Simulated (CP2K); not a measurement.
# Phosphorus pentafluoride: bond lengths and angles

Phosphorus pentafluoride (PF₅), its geometry optimised with PBE in CP2K.

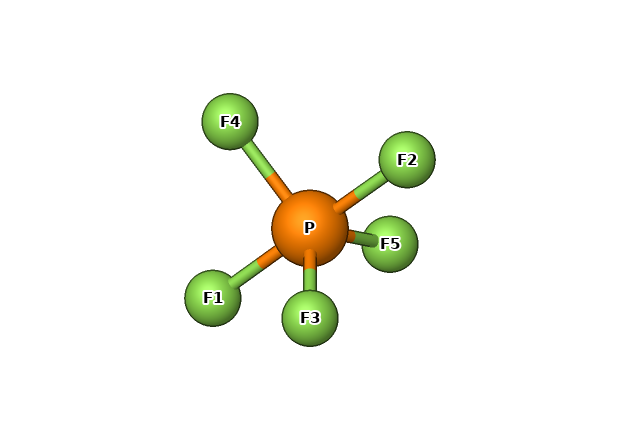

The atoms don't lie in one plane. The five neighbours of P form a trigonal bipyramid.

| bond | length (Å) |
| --- | --- |
| F1–P | 1.588 |
| P–F2 | 1.588 |
| P–F3 | 1.571 |
| P–F4 | 1.571 |
| P–F5 | 1.571 |

| angle | degrees |
| --- | --- |
| F1–P–F2 | 179.3 |
| F1–P–F3 | 89.6 |
| F1–P–F4 | 90.2 |
| F1–P–F5 | 90.2 |
| F2–P–F3 | 89.6 |
| F2–P–F4 | 90.2 |
| F2–P–F5 | 90.2 |
| F3–P–F4 | 120.4 |
| F3–P–F5 | 120.4 |
| F4–P–F5 | 119.2 |

Cost of the run (CP2K, relaxation, PBE, F5P, 6 atoms, basis TZV2P-MOLOPT): 45 s of wall time on 2 threads of Arm Neoverse V2, shared host.
